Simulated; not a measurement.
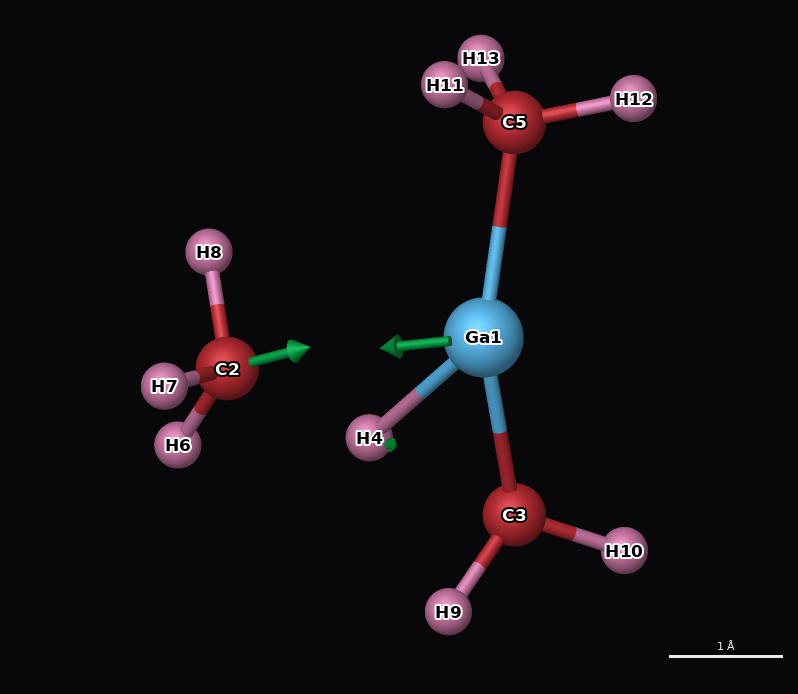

Arrows show the forces on the atoms, 1 Å of arrow for 1 eV/Å; forces under a tenth of the largest aren't drawn. Level of theory: PBE0-D4/def2-SVP.

List the force components in the frame of the picture (x right, y up, z towards the viewer), in eV/Å.

| atom | Fx | Fy | Fz |
| --- | --- | --- | --- |
| Ga1 | −0.63 | −0.07 | −0.25 |
| C2 | 0.53 | 0.14 | 0.31 |
| C3 | 0.02 | −0.03 | 0.00 |
| H4 | 0.09 | −0.03 | −0.05 |
| C5 | 0.00 | −0.01 | 0.00 |
| H6 | 0.00 | −0.01 | 0.00 |
| H7 | −0.01 | −0.02 | 0.00 |
| H8 | 0.00 | 0.01 | −0.02 |
| H9 | 0.00 | 0.00 | 0.01 |
| H10 | 0.01 | 0.00 | 0.00 |
| H11 | 0.00 | 0.00 | 0.00 |
| H12 | −0.01 | 0.00 | 0.00 |
| H13 | 0.01 | 0.00 | 0.00 |

The PBE0-D4/def2-SVP run behind this (13 atoms in its input) needed 59 s of wall time on 8 threads of Intel Xeon Platinum 8488C. The host was shared, so the time is rough. The program was a development build.
